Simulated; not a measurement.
# STM images of Al(221)

Constant-current images of Al(221), simulated with PBE-D3(BJ), 20 × 8 k-points in the plane, at a sample bias of −1.2 V and +1.2 V. Heights count from the topmost atom.

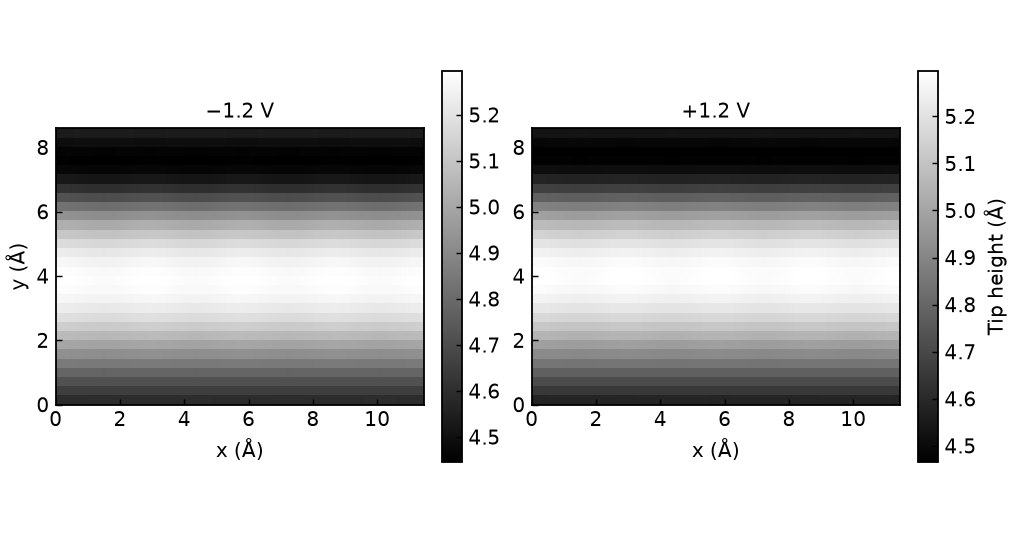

At −1.2 V, where electrons tunnel out of filled states of the sample, the tip stands highest along rows of Al atoms, the edges of this face's steps, and its height varies by 0.85 Å. At +1.2 V, where electrons tunnel into empty states of the sample, the tip stands highest along rows of Al atoms, the edges of this face's steps, and its height varies by 0.83 Å. Both polarities show the maximum at the same kind of site. The images rest on the density of states at the tip's centre (Tersoff–Hamann), without a real tip's shape or forces.

Cost of the run (SCF and DOS, PBE-D3(BJ), Al, 14 atoms, k-mesh 20×8×1, cutoff 420 eV): 2.4 min of wall time on 2 threads of Arm Neoverse V2, shared host.
